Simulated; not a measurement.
# Zone-centre vibrations of MgI₂

A single layer of MgI₂ with a hexagonal cell, 3.3 Å from its lowest to its highest nuclei; a = 4.071 Å in the plane. Zone-centre modes computed with LDA by linear response (a plane-wave cutoff of 420 eV and 6 × 6 × 1 k-points). Each line is drawn with a width of 8 cm⁻¹, chosen for the plot; the lines are those of transverse modes.

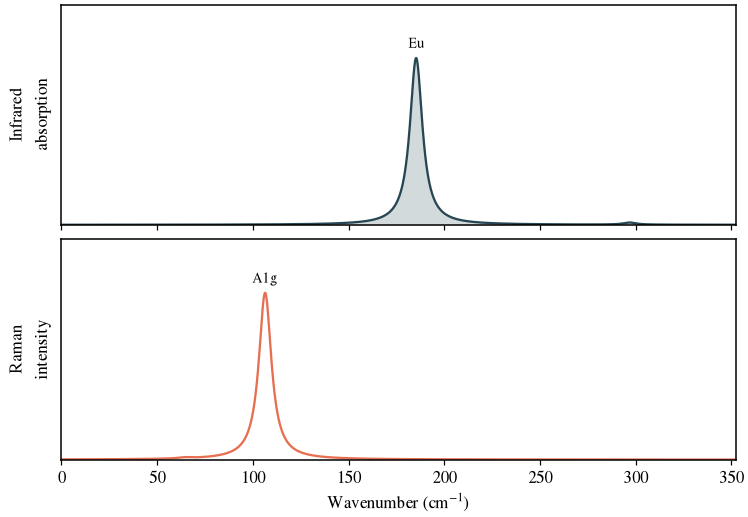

Of the 9 modes at the zone centre three are acoustic. The other 6 lie at four frequencies. In the infrared spectrum the Eu mode at 185.3 cm⁻¹ stands out. Only the A1g mode at 106.4 cm⁻¹ shows in the Raman spectrum. No mode appears in both spectra, as must be in a crystal with inversion symmetry.

Cost of the run (DFPT phonons and Raman tensors, LDA, MgI2, 3 atoms, k-mesh 6×6×1, cutoff 420 eV): 6.6 min of wall time on 4 threads of Intel Xeon 6975P-C (Granite Rapids), shared host.
